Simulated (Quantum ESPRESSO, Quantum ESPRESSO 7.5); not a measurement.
# 1T-ZrS2, 2 layers, AA stacking against a metal electrode: a series in the charge of the slab

Aim: how the results for 1T-ZrS2, 2 layers, AA stacking against a metal electrode change with the charge of the slab.

Program: Quantum ESPRESSO 7.5. Level of theory: plane-wave DFT, PBE, GBRV ultrasoft pseudopotentials (geometry by pw.x at PBE-D3(BJ), GBRV ultrasoft). Results are calculated unless marked as measured.

## (1) The structure

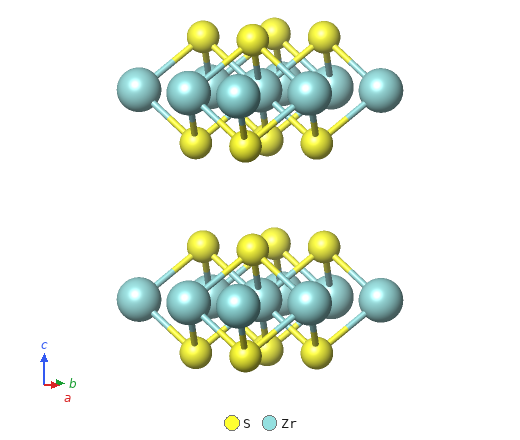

The cell as given, from the side, with the c axis up (sulfur yellow, zirconium light teal). 2×2×1 cells are drawn. Some periodic images of atoms are drawn too.

The cell holds 6 atoms: 4 S and 2 Zr. Its edges and angles: a = 3.680 Å, b = 3.680 Å, c = 25.502 Å, α = 90.0°, β = 90.0°, γ = 120.0°. It derives from ZrS2. Vacuum lies along c.

Set-up: The slab is relaxed neutral under PBE-D3(BJ), then held. ESM with bc3: vacuum below and a metal electrode about 6 Å above the top atoms. Fermi-Dirac smearing of 0.004 Ry and a dense mesh. Charges are set per cell from the starting area.

Members 2, 3, 4.5, 6, 7 and 8 took the same steps and show in the table alone.

## (2) Variable-cell relaxation of the reference

What the set-up leaves free in this member is relaxed.

ref.relax.in

```
&control
  prefix = 'ref.relax'
  outdir = './out'
  pseudo_dir = './pseudo'
  nstep = 80
  forc_conv_thr = 0.0004
  calculation = 'vc-relax'
  etot_conv_thr = 1e-06
/
&system
  ibrav = 0
  nat = 6
  ntyp = 2
  ecutwfc = 50
  ecutrho = 250
  vdw_corr = 'grimme-d3'
  dftd3_version = 4
  occupations = 'smearing'
  smearing = 'fd'
  degauss = 0.004
/
&electrons
  conv_thr = 1e-09
  mixing_beta = 0.4
  electron_maxstep = 120
  mixing_mode = 'plain'
/
&ions
/
&cell
  cell_dofree = '2Dxy'
  press_conv_thr = 0.3
/
ATOMIC_SPECIES
  S   32.0600  s_pbe_v1.4.uspp.F.UPF
  Zr  91.2240  zr_pbe_v1.uspp.F.UPF
CELL_PARAMETERS angstrom
  3.68000000000000 0.00000000000000 0.00000000000000
  -1.84000000000000 3.18697348592673 0.00000000000000
  0.00000000000000 0.00000000000000 25.50160826033059
ATOMIC_POSITIONS crystal
  S   0.666666666700 0.333333333300 0.313705705081
  Zr  0.000000000000 0.000000000000 0.375482282032
  S   0.333333333300 0.666666666700 0.437258858984
  S   0.666666666700 0.333333333300 0.562741141016
  Zr  0.000000000000 0.000000000000 0.624517717968
  S   0.333333333300 0.666666666700 0.686294294919
K_POINTS automatic
  12 12 1 0 0 0
```

The run is started by

```sh
$ OMP_NUM_THREADS=1 mpirun -n 4 pw.x -nk 4 -in ref.relax.in > ref.relax.out
```

Output:

```text
Program PWSCF v.7.5 starts
[citation notice left out]

     Parallel version (MPI & OpenMP), running on       4 processor cores
     Number of MPI processes:                 4
     Threads/MPI process:                     1

     MPI processes distributed on     1 nodes
[...]
Current dimensions of program PWSCF are:
     Max number of different atomic species (ntypx) = 10
     Max number of k-points (npk) =  40000
     Max angular momentum in pseudopotentials (lmaxx) =  4
     Message from routine setup:
     using ibrav=0 with symmetry is DISCOURAGED, use correct ibrav instead

     K-points division:     npool     =       4
     Subspace diagonalization in iterative solution of the eigenvalue problem:
     a serial algorithm will be used

     G-vector sticks info
     --------------------
     sticks:   dense  smooth     PW     G-vecs:    dense   smooth      PW
     Sum         847     673    199               135045    96529   15543

     Using Slab Decomposition

     bravais-lattice index     =            0
     lattice parameter (alat)  =       6.9542  a.u.
     unit-cell volume          =    2018.3219 (a.u.)^3
     number of atoms/cell      =            6
     number of atomic types    =            2
     number of electrons       =        48.00
     number of Kohn-Sham states=           29
     kinetic-energy cutoff     =      50.0000  Ry
     charge density cutoff     =     250.0000  Ry
     scf convergence threshold =      1.0E-09
     mixing beta               =       0.4000
     number of iterations used =            8  plain     mixing
     energy convergence thresh.=      1.0E-06
     force convergence thresh. =      4.0E-04
     press convergence thresh. =      3.0E-01
     Exchange-correlation= SLA  PW   PBE  PBE
                           (   1   4   3   4   0   0   0)
     nstep                     =           80

     celldm(1)=   6.954192  celldm(2)=   0.000000  celldm(3)=   0.000000
     celldm(4)=   0.000000  celldm(5)=   0.000000  celldm(6)=   0.000000

     crystal axes: (cart. coord. in units of alat)
               a(1) = (   1.000000   0.000000   0.000000 )
               a(2) = (  -0.500000   0.866025   0.000000 )
               a(3) = (   0.000000   0.000000   6.929785 )

     reciprocal axes: (cart. coord. in units 2 pi/alat)
               b(1) = (  1.000000  0.577350 -0.000000 )
               b(2) = (  0.000000  1.154701  0.000000 )
               b(3) = (  0.000000 -0.000000  0.144305 )

     PseudoPot. # 1 for S  read from file:
     ./pseudo/s_pbe_v1.4.uspp.F.UPF
     Pseudo is Ultrasoft + core correction, Zval =  6.0
     Generated by new atomic code, or converted to UPF format
     Using radial grid of  907 points,  6 beta functions with:
                l(1) =   0
                l(2) =   0
                l(3) =   1
                l(4) =   1
                l(5) =   2
                l(6) =   2
     Q(r) pseudized with  8 coefficients,  rinner =    1.300   1.300   1.300
                                                       1.300   1.300

     PseudoPot. # 2 for Zr read from file:
     ./pseudo/zr_pbe_v1.uspp.F.UPF
     Pseudo is Ultrasoft + core correction, Zval = 12.0
     Generated by new atomic code, or converted to UPF format
     Using radial grid of  887 points,  6 beta functions with:
                l(1) =   0
                l(2) =   0
                l(3) =   1
                l(4) =   1
                l(5) =   2
                l(6) =   2
     Q(r) pseudized with  6 coefficients,  rinner =    1.200   1.200   1.200
                                                       1.200   1.200

     atomic species   valence    mass     pseudopotential
     S                 6.00    32.06000     S ( 1.00)
     Zr               12.00    91.22400     Zr( 1.00)

     12 Sym. Ops., with inversion, found

   Cartesian axes

     site n.     atom                  positions (alat units)
         1        S      tau(   1) = (   0.5000000   0.2886751   2.1739130  )
         2        Zr     tau(   2) = (   0.0000000   0.0000000   2.6020114  )
         3        S      tau(   3) = (  -0.0000000   0.5773503   3.0301098  )
         4        S      tau(   4) = (   0.5000000   0.2886751   3.8996750  )
         5        Zr     tau(   5) = (   0.0000000   0.0000000   4.3277734  )
         6        S      tau(   6) = (  -0.0000000   0.5773503   4.7558718  )

     --------------------------------------------
     DFT-D3 Dispersion Correction (3-body terms):
     --------------------------------------------
       Reference C6 values for interpolation:

         atom   Coordination number   C6
         S          0.000           268.01
         S          0.995           261.99
         S          1.990           251.62
         Zr         0.000          3645.44
         Zr         1.935          1137.36
         Zr         3.911           917.38

       Values used:

         atom   Coordination number  R0_AB[au]  C6      C8
         S          3.068            3.128    251.62  12327.26
         Zr         9.080            3.836    917.38 152111.45
         S          3.106            3.128    251.62  12327.26
         S          3.106            3.128    251.62  12327.26
         Zr         9.080            3.836    917.38 152111.45
         S          3.068            3.128    251.62  12327.26

         Molecular C6 ( Ry / a.u.^6 ) =     15314.16

     number of k points=    19  Fermi-Dirac smearing, width (Ry)=  0.0040
                       cart. coord. in units 2pi/alat
        k(    1) = (   0.0000000   0.0000000   0.0000000), wk =   0.0138889
        k(    2) = (   0.0000000   0.0962250   0.0000000), wk =   0.0833333
        k(    3) = (   0.0000000   0.1924501   0.0000000), wk =   0.0833333
        k(    4) = (   0.0000000   0.2886751   0.0000000), wk =   0.0833333
        k(    5) = (   0.0000000   0.3849002   0.0000000), wk =   0.0833333
        k(    6) = (   0.0000000   0.4811252   0.0000000), wk =   0.0833333
        k(    7) = (   0.0000000  -0.5773503   0.0000000), wk =   0.0416667
        k(    8) = (   0.0833333   0.1443376   0.0000000), wk =   0.0833333
        k(    9) = (   0.0833333   0.2405626   0.0000000), wk =   0.1666667
        k(   10) = (   0.0833333   0.3367877   0.0000000), wk =   0.1666667
[...]
k(   19) = (   0.3333333   0.5773503   0.0000000), wk =   0.0277778

     Dense  grid:   135045 G-vectors     FFT dimensions: (  36,  36, 243)

     Smooth grid:    96529 G-vectors     FFT dimensions: (  32,  32, 225)

     Estimated max dynamical RAM per process >     242.85 MB

[...]
total cpu time spent up to now is       99.3 secs

     per-process dynamical memory:   139.0 Mb

     Self-consistent Calculation

     iteration #  1     ecut=    50.00 Ry     beta= 0.40
     Davidson diagonalization with overlap
     ethr =  1.00E-06,  avg # of iterations =  8.2

     negative rho (up, down):  1.265E-01 0.000E+00

     total cpu time spent up to now is      106.1 secs

     total energy              =    -295.50183285 Ry
     estimated scf accuracy    <       0.00281446 Ry

[...]
iteration # 12     ecut=    50.00 Ry     beta= 0.40
[...]
negative rho (up, down):  1.266E-01 0.000E+00

[...]
End of self-consistent calculation

[...]
the Fermi energy is     0.3077 ev

!    total energy              =    -295.50291790 Ry
     estimated scf accuracy    <          7.8E-10 Ry
     smearing contrib. (-TS)   =      -0.00000184 Ry
     internal energy E=F+TS    =    -295.50291606 Ry

     The total energy is F=E-TS. E is the sum of the following terms:
     one-electron contribution =   -1758.77112403 Ry
     hartree contribution      =     883.26847467 Ry
     xc contribution           =     -69.24915604 Ry
     ewald contribution        =     649.36950384 Ry
     DFT-D3 Dispersion         =      -0.12061450 Ry

     convergence has been achieved in  12 iterations

     negative rho (up, down):  1.266E-01 0.000E+00

     Forces acting on atoms (cartesian axes, Ry/au):

     atom    1 type  1   force =     0.00000000    0.00000000    0.02510210
     atom    2 type  2   force =    -0.00000000   -0.00000000    0.00151985
     atom    3 type  1   force =    -0.00000000   -0.00000000   -0.02213687
     atom    4 type  1   force =     0.00000000   -0.00000000    0.02213687
     atom    5 type  2   force =    -0.00000000   -0.00000000   -0.00151985
     atom    6 type  1   force =    -0.00000000   -0.00000000   -0.02510210

     Total force =     0.047381     Total SCF correction =     0.000116

     Computing stress (Cartesian axis) and pressure

     negative rho (up, down):  1.266E-01 0.000E+00
          total   stress  (Ry/bohr**3)                   (kbar)     P=      -15.38
  -0.00007471  -0.00000000  -0.00000000          -10.99       -0.00       -0.00
  -0.00000000  -0.00007471  -0.00000000           -0.00      -10.99       -0.00
   0.00000000   0.00000000  -0.00016414            0.00        0.00      -24.15

     Energy error            =      9.3E-03 Ry
     Gradient error          =      2.5E-02 Ry/Bohr
     Cell gradient error     =      1.1E+01 kbar

     number of scf cycles    =   3
     number of bfgs steps    =   2

     enthalpy           old  =    -295.4935921541 Ry
     enthalpy           new  =    -295.5029179012 Ry

     CASE: enthalpy          _new < enthalpy          _old

     new trust radius        =       0.0873114273 bohr
     new conv_thr            =       0.0000000006 Ry

     new unit-cell volume =   1950.64764 a.u.^3 (   289.05616 Ang^3 )
     density =      1.78481 g/cm^3

CELL_PARAMETERS (angstrom)
   3.617778815  -0.000000000   0.000000000
  -1.808889408   3.133088359   0.000000000
   0.000000000   0.000000000  25.501608260

ATOMIC_POSITIONS (crystal)
S                0.6666666667        0.3333333333        0.3178296356
Zr              -0.0000000000       -0.0000000000        0.3756575778
S                0.3333333333        0.6666666667        0.4334513754
S                0.6666666667        0.3333333333        0.5665486246
Zr               0.0000000000       -0.0000000000        0.6243424222
S                0.3333333333        0.6666666667        0.6821703644

[...]
NEW-OLD atomic charge density approx. for the potential
     New effective cutoffs (rho, wfc):  258.51   51.72

     Check: negative core charge=   -0.000001

     negative rho (up, down):  1.276E-01 0.000E+00

     total cpu time spent up to now is      144.2 secs

     per-process dynamical memory:   139.0 Mb

[...]
!    total energy              =    -295.50749874 Ry
[...]
Total force =     0.003657     Total SCF correction =     0.000078
[...]
number of bfgs steps    =   3
[...]
new trust radius        =       0.0101664098 bohr
[...]
!    total energy              =    -295.50761705 Ry
[...]
Total force =     0.005057     Total SCF correction =     0.000013
[...]
number of bfgs steps    =   4
[...]
new trust radius        =       0.0144180361 bohr
[...]
!    total energy              =    -295.50775325 Ry
[...]
Total force =     0.006530     Total SCF correction =     0.000034
[...]
number of bfgs steps    =   5
[...]
new trust radius        =       0.0158598397 bohr
[...]
!    total energy              =    -295.50993152 Ry
[...]
Total force =     0.019530     Total SCF correction =     0.000033
[...]
number of bfgs steps    =  16
[...]
new trust radius        =       0.1867672715 bohr
[...]
Self-consistent Calculation

     iteration #  1     ecut=    50.00 Ry     beta= 0.40
     Davidson diagonalization with overlap
     ethr =  1.00E-06,  avg # of iterations = 12.1

     negative rho (up, down):  1.257E-01 0.000E+00

     total cpu time spent up to now is      769.8 secs

     total energy              =    -295.50840566 Ry
     estimated scf accuracy    <       0.00786420 Ry

[...]
iteration # 13     ecut=    50.00 Ry     beta= 0.40
[...]
negative rho (up, down):  1.262E-01 0.000E+00

[...]
End of self-consistent calculation

          k = 0.0000 0.0000 0.0000 ( 11983 PWs)   bands (ev):

   -48.9886 -48.9886 -27.0719 -27.0715 -26.9071 -26.9071 -26.9071 -26.9071
   -12.7896 -12.6275 -11.5977 -11.3714  -4.3317  -3.7200  -2.9104  -2.9104
    -2.8865  -2.8865  -1.4599  -0.5033  -0.2532  -0.2532  -0.1709  -0.1709
     1.4897   1.4897   1.5115   1.5115   2.4148

          k = 0.0000 0.0972 0.0000 ( 12049 PWs)   bands (ev):

   -48.9872 -48.9872 -27.0676 -27.0672 -26.9269 -26.9268 -26.9113 -26.9113
   -12.7153 -12.5540 -11.6048 -11.3887  -4.2446  -3.6510  -3.0834  -2.9929
    -2.8683  -2.8392  -1.2237  -0.7500  -0.6434  -0.4677  -0.3894  -0.3723
     1.5596   1.5921   1.7445   1.7687   2.4987

          k = 0.0000 0.1944 0.0000 ( 12037 PWs)   bands (ev):

   -48.9833 -48.9833 -27.0561 -27.0557 -26.9801 -26.9801 -26.9227 -26.9227
   -12.5083 -12.3507 -11.6221 -11.4342  -4.0233  -3.5047  -3.3689  -3.0980
    -2.7652  -2.7225  -1.6775  -1.5918  -0.8480  -0.8256  -0.7390  -0.3258
     1.5094   1.5368   2.2530   2.2579   2.7353

          k = 0.0000 0.2916 0.0000 ( 12018 PWs)   bands (ev):

   -48.9781 -48.9781 -27.0546 -27.0546 -27.0373 -27.0370 -26.9382 -26.9382
   -12.2217 -12.0742 -11.6313 -11.4827  -3.8909  -3.5077  -3.3447  -3.0837
    -2.6696  -2.6077  -2.5824  -2.3301  -1.1365  -1.0170  -0.7993  -0.4757
     1.3137   1.3603   2.6901   2.7254   3.0152

          k = 0.0000 0.3888 0.0000 ( 12058 PWs)   bands (ev):

   -48.9728 -48.9728 -27.1235 -27.1234 -27.0229 -27.0227 -26.9537 -26.9537
   -11.9747 -11.8539 -11.5698 -11.4582  -4.0410  -3.8182  -3.4424  -3.1099
    -2.8016  -2.6505  -2.5703  -2.3044  -1.2500  -1.2073  -1.1172  -0.7640
     1.1110   1.1917   2.9975   3.0426   3.2742

          k = 0.0000 0.4860 0.0000 ( 12046 PWs)   bands (ev):

   -48.9689 -48.9689 -27.1743 -27.1742 -27.0111 -27.0109 -26.9650 -26.9650
   -11.8864 -11.8082 -11.3989 -11.3153  -4.4165  -4.3085  -3.3772  -2.9915
    -2.6886  -2.5975  -2.4979  -2.2687  -1.5767  -1.2455  -1.0970  -1.0216
     0.9759   1.0706   3.1997   3.2234   3.4957

[...]
-12.0629 -11.9199 -11.6431 -1
[key lines of the parts left out:]
total energy              =    -295.51051768 Ry
the Fermi energy is     0.3472 ev
convergence has been achieved in  13 iterations
```

It took 17 min on 4 MPI ranks of Intel Xeon Platinum 8488C (Sapphire Rapids), shared host; peak memory 1.2 GiB.

Step by step (22 of 23):

```csv
step,energy less that of the first step (eV),largest force (eV/Å),volume (Å³)
1,0.0000,1.3642,299.08
2,-0.1749,1.0325,296.12
3,-0.3017,0.6454,293.07
4,-0.3641,0.0437,289.06
5,-0.3657,0.0829,289.72
6,-0.3675,0.1080,290.67
7,-0.3695,0.1065,291.71
8,-0.3717,0.0735,293.20
9,-0.3725,0.0408,293.80
10,-0.3729,0.0642,293.92
11,-0.3735,0.0847,293.93
13,-0.3762,0.1336,293.87
14,-0.3789,0.1639,293.80
15,-0.3830,0.1969,293.68
16,-0.3891,0.2283,293.53
17,-0.3972,0.2628,293.43
18,-0.4051,0.2711,293.12
19,-0.4093,0.2212,293.01
20,-0.4164,0.0603,292.97
21,-0.4170,0.0010,293.09
22,-0.4170,0.0005,293.14
23,-0.4169,0.0005,293.14
```

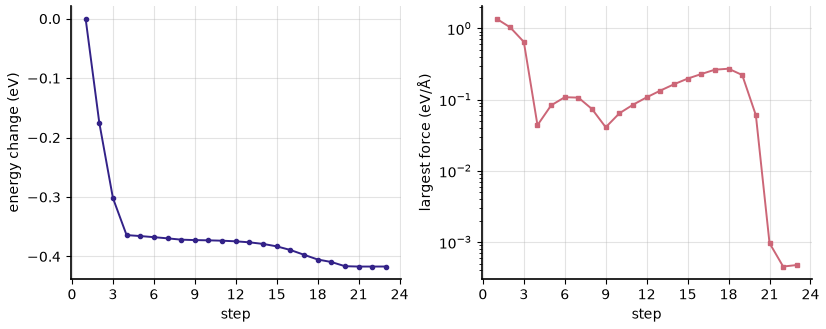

Energy and largest force along the relaxation.

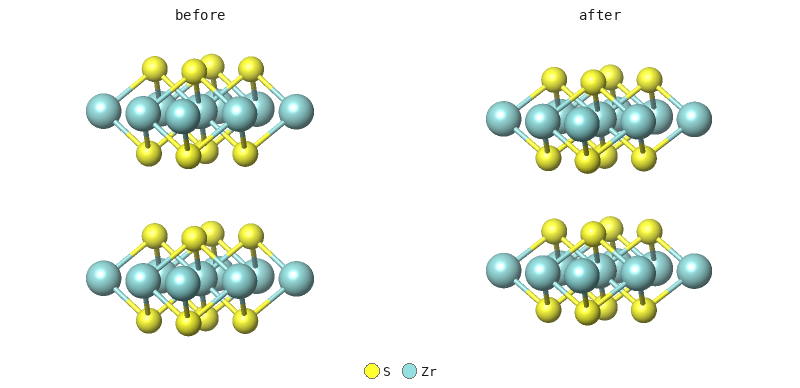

Before and after, at one scale.

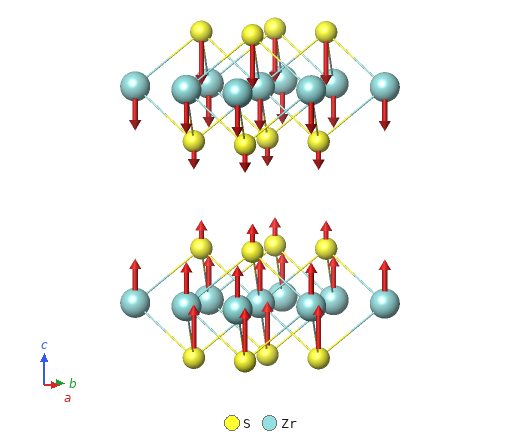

Displacements in the relaxation, exaggerated, measured against the changing cell; the longest in the cell stands for 0.41 Å. 2×2×1 cells are drawn. Some periodic images of atoms are drawn too.

```csv
cell as run,before,after,change
a (Å),3.680,3.643,-1.0 %
b (Å),3.680,3.643,-1.0 %
```

The atoms that moved most (Å, along periodic axes as changes of fractional coordinates times the final cell, across vacuum about the mean position):

```csv
atom,dx,dy,dz,length
S6,0.000,0.000,-0.409,0.409
S1,0.000,0.000,0.409,0.409
Zr5,0.000,0.000,-0.293,0.293
Zr2,0.000,0.000,0.293,0.293
S3,0.000,0.000,0.175,0.175
S4,0.000,0.000,-0.175,0.175
```

Final coordinates:

```cif
data_structure
_symmetry_space_group_name_H-M 'P 1'
_symmetry_Int_Tables_number 1
_cell_length_a 3.6432
_cell_length_b 3.6432
_cell_length_c 25.5016
_cell_angle_alpha 90.000
_cell_angle_beta 90.000
_cell_angle_gamma 120.000
_cell_volume 293.14
loop_
_atom_site_label
_atom_site_type_symbol
_atom_site_fract_x
_atom_site_fract_y
_atom_site_fract_z
_atom_site_occupancy
S1 S 0.66667 0.33333 0.32972 1
Zr2 Zr 0.00000 0.00000 0.38699 1
S3 S 0.33333 0.66667 0.44414 1
S4 S 0.66667 0.33333 0.55586 1
Zr5 Zr 0.00000 0.00000 0.61301 1
S6 S 0.33333 0.66667 0.67028 1
```

 The last row is no step: it is a fresh SCF in the final cell with a new plane-wave basis, +0 meV from the row before.

Numbers from this step:

* free energy: -4020.6372 eV
* Fermi energy: 0.3384 eV

[end of part 1 of 3]

[Logs are printed without paths, hosts, clocks, repeated set-up lines and the standing remarks that a program may print on its own settings, such as how far it seeks lower states.]

[Hosts, paths, dates, database ids (printed as entryN), source tags and the programs' standing remarks are cut or masked in the printed files.]

[Maps of the electrostatic potential energy from the unnamed code leave out the sawtooth potential of an applied field or a dipole correction, so their vacuum need not be flat; planar profiles and work functions include it.]
